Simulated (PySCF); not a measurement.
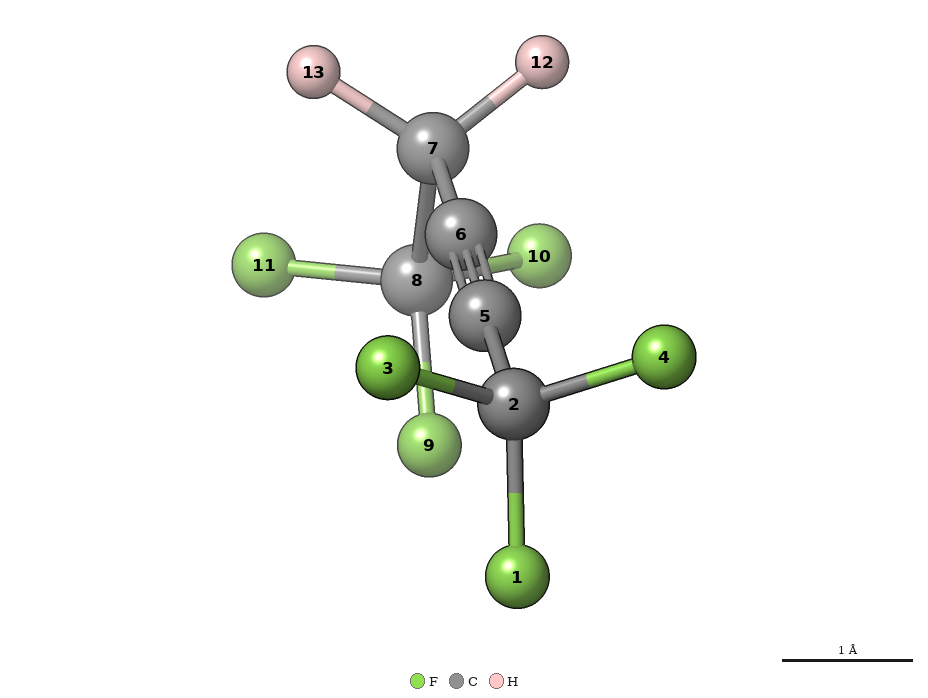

Orthographic view. Atoms fade into the background with distance from the viewer. Geometry: an image of a reaction path computed with GFN2-xTB, not a minimum.

Give the geometry as a Z-matrix, atoms in numerical order, with these reference atoms: 2 to 1; 3 to 2, 1; 4 to 2, 1, 3; 5 to 2, 1, 3; 6 to 5, 3, 2; 7 to 6, 3, 2; 8 to 7, 6, 3; 9 to 8, 7, 6; 10 to 8, 9, 7; 11 to 8, 9, 10; 12 to 7, 6, 8; 13 to 7, 12, 6.

```
F  
C    1   1.337
F    2   1.342   1   107.1
F    2   1.342   1   107.2   3   114.5
C    2   1.456   1   112.1   3  -122.5
C    5   1.198   3   145.0   2  -174.9
C    6   1.442   3   159.3   2   175.1
C    7   1.538   6   111.1   3  -116.4
F    8   1.334   7   113.8   6     0.7
F    8   1.339   9   106.8   7   123.3
F    8   1.339   9   106.7  10   113.7
H    7   1.094   6   109.6   8  -120.1
H    7   1.094  12   109.2   6   120.4
```

The PBE0/pcSseg-1 NMR shielding run behind this (13 atoms in its input) needed 22 s of wall time on one thread of Arm Neoverse V2, with a peak memory of 0.87 GiB. The host was shared with other jobs.
